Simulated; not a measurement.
# MoS₂ and WS₂: how the bands change down the column

MoS₂ and WS₂ in single layers of one structure, both from a PBEsol calculation by the program. They differ in one element alone, Mo and W, which stand in one column of the periodic table. Each panel has its zero at its own valence-band top.

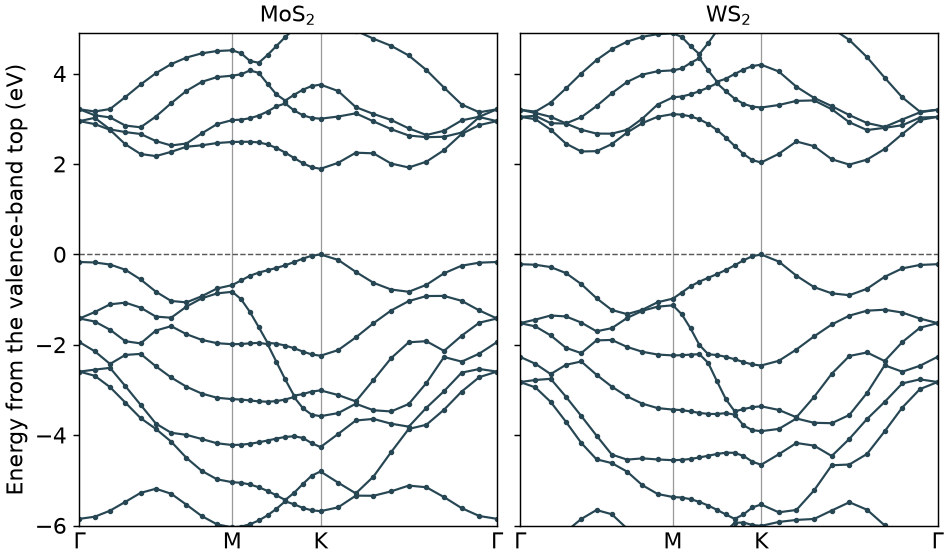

| compound | a (Å) | gap on the path (eV) | kind | valence top | conduction bottom |
| --- | --- | --- | --- | --- | --- |
| MoS₂ | 3.12 | 1.90 | direct | K | K |
| WS₂ | 3.12 | 1.99 | indirect | K | between K and Γ (about 50 % of the way from K) |

From MoS₂ to WS₂ the gap rises, from 1.90 to 1.99 eV. MoS₂ is direct and WS₂ is indirect. Spin–orbit coupling is left out, which matters most for the heaviest of them.

Measured cost of the runs behind these results (SCF and bands, PBEsol, 3 atoms, k-mesh 9×9×1, cutoff 420 eV), all on 1 × NVIDIA H100 80GB HBM3 (shared by up to 6 runs) with 3 threads of AMD EPYC 7R13 (Zen 3), shared host:

| formula | wall time |
| --- | --- |
| MoS2 | 3.2 s |
| WS2 | 4.7 s |
